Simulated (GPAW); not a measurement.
## Property calculation of SiNH3F

System: SiNH3F, multiplicity 2, SMILES N[SiH]F.
Method: PBE/real-space grid, UKS, scalar-relativistic datasets (GPAW 26.7.0).

The geometry comes from this level: GFN2-xTB.

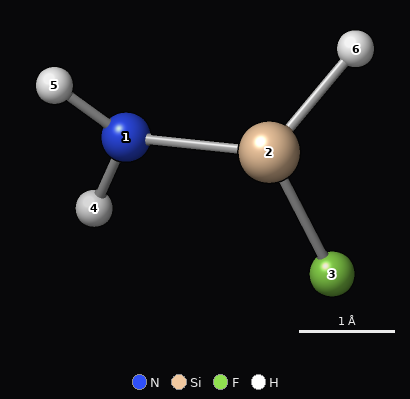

Fig. 1: The structure as given in the input (ball-and-stick view, seen at a tilt; atoms are numbered from 1 in the order of the input).

**Input file (run.py)**
```python
import numpy as np
from ase import Atoms
from ase.units import Bohr, Debye
from gpaw import GPAW

positions_bohr = np.array(
              [[ -0.889078,   0.278716,  -1.350549],
               [  0.567296,  -1.093830,   1.205985],
               [  3.236194,   0.423336,   1.328534],
               [  0.120035,   1.367160,  -2.541266],
               [ -2.373609,  -0.524210,  -2.216346],
               [ -0.660837,  -0.451191,   3.573642]])
system = Atoms(['N', 'Si', 'F', 'H', 'H', 'H'], positions=positions_bohr * Bohr)
system.center(vacuum=4.5)
system.set_initial_magnetic_moments([0.333333, 0.333333, 0.333333, 0.0, 0.0, 0.0])

calc = GPAW(mode='fd',
            h=0.2,
            xc='PBE',
            occupations={'name': 'fermi-dirac', 'width': 0.02, 'fixmagmom': True},
            maxiter=100,
            symmetry='off',
            txt='-')
system.calc = calc

energy = system.get_potential_energy()
print(f'Energy = {energy:.5f} eV')
forces = system.get_forces()
print('Forces (eV/Ang)')
for symbol, f in zip(system.symbols, forces):
    print(f'{symbol:2} {f[0]:9.4f} {f[1]:9.4f} {f[2]:9.4f}')
dipole = system.get_dipole_moment() / Debye
print(f'Dipole: {np.linalg.norm(dipole):.3f} D')
```

Run on 1 thread of Arm Neoverse V1, 24 GiB of memory available, shared host.

Launched with:
```bash
OMP_NUM_THREADS=1 python run.py
```

**What the program printed**
```
__  _  _
 | _ |_)|_||  |
 |__||  | ||/\| - 26.7.0

units:  Angstrom and eV
cores:  1
OpenMP: False

Versions:
  Python: 3.12.14
  ASE:    3.29.0
  Numpy:  2.5.5
  Scipy:  1.18.1
  Libxc:  7.0.0

        _gpaw.cpython-312-aarch64-linux-gnu.so

Input parameters:
  mode=FD(),
  h=0.2,
  maxiter=100,
  occupations=Occupations(name='fermi-dirac', width=0.02, fixmagmom=True),
  symmetry=Symmetry(point_group=False, time_reversal=False),
  xc=XC(name='PBE')

Diagonalizing LCAO Hamiltonian
Converting LCAO to fd mode
       .----------------------------.
      /|                            |
     / |                            |
    /  |                            |
   /   |                            |
  /    |                            |
 *     |                            |
 |     |                            |
 |     |                            |
 |     |         H                  |
 |     |          Si  F             |
 |     |                            |
 |     |       H NH                 |
 |     |                            |
 |     |                            |
 |     .----------------------------.
 |    /                            /
 |   /                            /
 |  /                            /
 | /                            /
 |/                            /
 *----------------------------*

Atoms  # Å, Bohr magnetons
|   | symbol |        x |        y |        z |    initial magnetic moments |
|---|--------|----------|----------|----------|-----------------------------|
| 0 |      N | 5.285580 | 5.226320 | 5.130100 | ( 0.0000,  0.0000,  0.3333) |
| 1 |     Si | 6.056260 | 4.500000 | 6.482960 | ( 0.0000,  0.0000,  0.3333) |
| 2 |      F | 7.468580 | 5.302850 | 6.547810 | ( 0.0000,  0.0000,  0.3333) |
| 3 |      H | 5.819580 | 5.802300 | 4.500000 | ( 0.0000,  0.0000,  0.0000) |
| 4 |      H | 4.500000 | 4.801430 | 4.671940 | ( 0.0000,  0.0000,  0.0000) |
| 5 |      H | 5.406360 | 4.840070 | 7.735870 | ( 0.0000,  0.0000,  0.0000) |

Unit cell  # Å
| periodic |         x |         y |         z |   lengths |    angles |
|----------|-----------|-----------|-----------|-----------|-----------|
|       no | 11.968580 |  0.000000 |  0.000000 | 11.968580 | 90.000000 |
|       no |  0.000000 | 10.302300 |  0.000000 | 10.302300 | 90.000000 |
|       no |  0.000000 |  0.000000 | 12.235870 | 12.235870 | 90.000000 |

Number of symmetries: 1
Symmetry operations  # r_c * U_cc + t_c -> r_c
|   | kind |            matrix            |
|---|------|------------------------------|
| 0 |  E   |  1, 0, 0,  0, 1, 0,  0, 0, 1 |

BZ-sampling:
  Number of BZ points: 1
  Number of IBZ points: 1

  Monkhorst-Pack size: [1, 1, 1]
  Monkhorst-Pack shift: [0, 0, 0]

K-points  # in reciprocal-cell coordinates
|   |                                coordinates |     weight |
|---|--------------------------------------------|------------|
| 0 | (  0.00000000,   0.00000000,   0.00000000) | 1.00000000 |

Uniform wave function grid shape: (np.int64(59), np.int64(51), np.int64(59))
Spin-components: 2 (collinear spins)
Bands:           15
Projectors:      24
Spin-degeneracy: 1
Datatype:        float64

  Storage: CPU
  Wave functions: 42_607_440 bytes (42_607_440 per core)

Parallelization:
  kpt:    1
  domain: 1
  band:   1

Density:
  Valence electrons: 19.0
  Components: 2
  Grid points: [60 52 60]
  Charge: 0.0  # |e|

Potential:
  Grid points: [60 52 60]

species:
  N:
    name:    Nitrogen
    Z:       7.0
    valence: 5
    core:    2
    charge:  0.0  # [|e|]
    file:    N.PBE.gz
    compensation charges:
      type: gauss
      rc: 0.18  # [Å]
      lmax: 2
    cutoffs:
      filter: 1.11  # [Å]
      core: 0.96  # [Å]
    projectors
    | kind |    occ | energy [eV] | rcut [Å] |
    |------|--------|-------------|----------|
    |   2s |  2.000 |     -18.583 |    0.603 |
    |   2p |  3.000 |      -7.089 |    0.529 |
    |    s |        |       8.629 |    0.603 |
    |    p |        |      20.123 |    0.529 |
    |    d |        |       0.000 |    0.577 |

    Using partial waves for N as LCAO basis

  Si:
    name:    Silicon
    Z:       14.0
    valence: 4
    core:    10
    charge:  0.0  # [|e|]
    file:    Si.PBE.gz
    compensation charges:
      type: gauss
      rc: 0.33  # [Å]
      lmax: 2
    cutoffs:
      filter: 1.86  # [Å]
      core: 2.06  # [Å]
    projectors
    | kind |    occ | energy [eV] | rcut [Å] |
    |------|--------|-------------|----------|
    |   3s |  2.000 |     -10.812 |    1.058 |
    |   3p |  2.000 |      -4.081 |    1.058 |
    |    s |        |      16.399 |    1.058 |
    |    p |        |      23.130 |    1.058 |
    |    d |        |       0.000 |    1.058 |

    Using partial waves for Si as LCAO basis

  F:
    name:    Fluorine
    Z:       9.0
    valence: 7
    core:    2
    charge:  0.0  # [|e|]
    file:    F.PBE.gz
    compensation charges:
      type: gauss
      rc: 0.20  # [Å]
      lmax: 2
    cutoffs:
      filter: 1.14  # [Å]
      core: 0.74  # [Å]
    projectors
    | kind |    occ | energy [eV] | rcut [Å] |
    |------|--------|-------------|----------|
    |   2s |  2.000 |     -29.898 |    0.635 |
    |   2p |  5.000 |     -11.110 |    0.635 |
    |    s |        |      -2.687 |    0.635 |
    |    p |        |      16.102 |    0.635 |
    |    d |        |       0.000 |    0.635 |

    Using partial waves for F as LCAO basis

  H:
    name:    Hydrogen
    Z:       1.0
    valence: 1
    core:    0
    charge:  0.0  # [|e|]
    file:    H.PBE.gz
    compensation charges:
      type: gauss
      rc: 0.15  # [Å]
      lmax: 2
    cutoffs:
      filter: 0.85  # [Å]
      core: 0.53  # [Å]
    projectors
    | kind |    occ | energy [eV] | rcut [Å] |
    |------|--------|-------------|----------|
    |   1s |  1.000 |      -6.494 |    0.476 |
    |    s |        |      20.717 |    0.476 |
    |    p |        |       0.000 |    0.476 |

    Using partial waves for H as LCAO basis

Reference energy: -12119.617026  # eV

eigensolver:
  PPCG
  Converge bands: occupied
  niter=2

density mixing:
  MSR1-Mixer
  Pratt-step length: 0.05
  Maximum mixing coefficient: 0.75
  Old densities: 10
  SVD Regularization: 0.005
  Good broyden scale: 1.0
  Trust region scale: 1.0
  Backstep threshold: 4.0
  History deletion threshold: 6.0
  Fourier metric: weight=20.0, sigma=0.015

occupation numbers:
  Fixed magnetic moment: 1.000
  Fermi-Dirac:
    width: 0.0200  # eV

FastPoissonSolver using
    Stencil: 6*3+1=19 point O(h^6) finite-difference Laplacian
    FFT axes: []
    FST axes: [np.int64(1), np.int64(0), np.int64(2)]

xc functional:
  name: PBE with 2 nearest neighbor stencil
interpolation: tri-quintic # 5. degree polynomial

Initialization done in: 1.752 s

convergence criteria:
- Maximum [total energy] change in last 3 cyles: 0.0005 eV / valence electron
- Maximum integral of absolute [dens]ity change: 0.0001 electrons / valence electron
- Maximum integral of absolute [eigenst]ate change: 4e-08 eV^2 / valence electron
maximum number of iterations: 100

SCF iterations
|iter     |     time |      energy | eigst |  dens |  magmom |
|---------|----------|-------------|-------|-------|---------|
|iter:   1| 00:00:03 |  -32.356736 | +1.09 |       |  +0.9966|
|iter:   2| 00:00:05 |  -31.619974 | -0.08 | -0.55 |  +0.9968|
|iter:   3| 00:00:07 |  -29.258293 | +0.38 | -0.60 |  +0.9986|
|iter:   4| 00:00:09 |  -29.275441 | -0.25 | -1.10 |  +0.9993|
|iter:   5| 00:00:10 |  -29.283666 | -1.14 | -1.37 |  +0.9998|
|iter:   6| 00:00:12 |  -29.285439 | -1.75 | -1.88 |  +0.9999|
|iter:   7| 00:00:14 |  -29.286519c| -2.67 | -2.24 |  +1.0000|
|iter:   8| 00:00:16 |  -29.286779c| -3.17 | -2.65 |  +1.0000|
|iter:   9| 00:00:18 |  -29.286815c| -3.99 | -3.12 |  +1.0000|
|iter:  10| 00:00:19 |  -29.286820c| -4.57 | -3.55 |  +1.0000|
|iter:  11| 00:00:21 |  -29.286821c| -5.25 | -4.02c|  +1.0000|
|iter:  12| 00:00:23 |  -29.286821c| -5.84 | -4.45c|  +1.0000|
|iter:  13| 00:00:25 |  -29.286822c| -6.56 | -4.82c|  +1.0000|
|iter:  14| 00:00:27 |  -29.286822c| -7.04 | -5.14c|  +1.0000|
|iter:  15| 00:00:28 |  -29.286822c| -7.51c| -5.52c|  +1.0000|

Converged in 15 steps
SCF loop duration: 25.907 s (1.727 s/step)
Energy contributions relative to reference atoms: (reference = -12119.617026)

Energy contributions:
  Kinetic:          35.253562
  Coulomb:         -36.848208
  Zero:              0.949540
  External:          0.000000
  Xc:              -28.641716
  Entropy:          -0.000000
  Spinorbit:         0.000000
  ----------------------------
  Free energy:     -29.286822
  Extrapolated:    -29.286822

dipole moment: (-0.334360, -0.058006, -0.303821)  # |e|*Ang

Total magnetic moment: (0.000000, 0.000000, 0.999999)

Local magnetic moments
|        x |        y |         z |
|----------|----------|-----------|
| 0.000000 | 0.000000 |  0.056406 |  # N    0
| 0.000000 | 0.000000 |  0.243617 |  # Si   1
| 0.000000 | 0.000000 |  0.032528 |  # F    2
| 0.000000 | 0.000000 |  0.000061 |  # H    3
| 0.000000 | 0.000000 | -0.000512 |  # H    4
| 0.000000 | 0.000000 |  0.041413 |  # H    5

Fermi levels: -4.388, -3.340
Eigenvalues  # (at kpt = [0.000, 0.000, 0.000])
| band index |      eig [eV] | occ [0-1] |      eig [eV] | occ [0-1] |
|------------|---------------|-----------|---------------|-----------|
|          0 |       -29.285 |     1.000 |       -29.215 |     1.000 |
|        ... |               |           |               |           |
|          2 |       -13.592 |     1.000 |       -13.369 |     1.000 |
|          3 |       -12.670 |     1.000 |       -12.599 |     1.000 |
|          4 |       -11.155 |     1.000 |       -11.063 |     1.000 |
|          5 |       -10.523 |     1.000 |       -10.371 |     1.000 |
|          6 |       -10.045 |     1.000 |        -9.886 |     1.000 |
|          7 |        -8.997 |     1.000 |        -8.760 |     1.000 |
|          8 |        -7.338 |     1.000 |        -6.939 |     1.000 |
|          9 |        -4.678 |     1.000 |        -3.050 |     0.000 |
|         10 |        -1.001 |     0.000 |        -0.643 |     0.000 |
|         11 |        -0.615 |     0.000 |        -0.379 |     0.000 |
|         12 |         0.313 |     0.000 |         0.534 |     0.000 |
|         13 |         0.707 |     0.000 |         0.804 |     0.000 |
|         14 |         0.732 |     0.000 |         1.094 |     0.000 |

Gap: 1.629 eV
Transition (v -> c):
  (s=0, k=0, n=9, [0.00, 0.00, 0.00]) -> (s=1, k=0, n=9, [0.00, 0.00, 0.00])
No difference between direct/indirect transitions
vacuum-level: 0.000  # V
Energy = -29.28682 eV

Forces  # eV/Ang
|        x |        y |        z |
|----------|----------|----------|
| -0.16920 | -0.07801 |  0.08741 |  # N    0
|  0.37566 | -0.34757 | -0.72067 |  # Si   1
|  0.55249 | -0.19364 |  0.21591 |  # F    2
|  0.27155 |  0.21341 | -0.26692 |  # H    3
| -0.39442 | -0.18870 | -0.24858 |  # H    4
| -0.59283 |  0.17990 |  0.90299 |  # H    5

Force computation time: 0.073  # s
Forces (eV/Ang)
N    -0.1692   -0.0780    0.0874
Si    0.3757   -0.3476   -0.7207
F     0.5525   -0.1936    0.2159
H     0.2715    0.2134   -0.2669
H    -0.3944   -0.1887   -0.2486
H    -0.5928    0.1799    0.9030
Dipole: 2.188 D
```

**Key numbers**

```tsv
quantity	value
outcome	converged
energy relative to the program's reference atoms	−29.2868 eV
largest force	1.095 eV/Å
dipole moment	2.19 D
wall time	28 s
peak memory	0.67 GiB
```
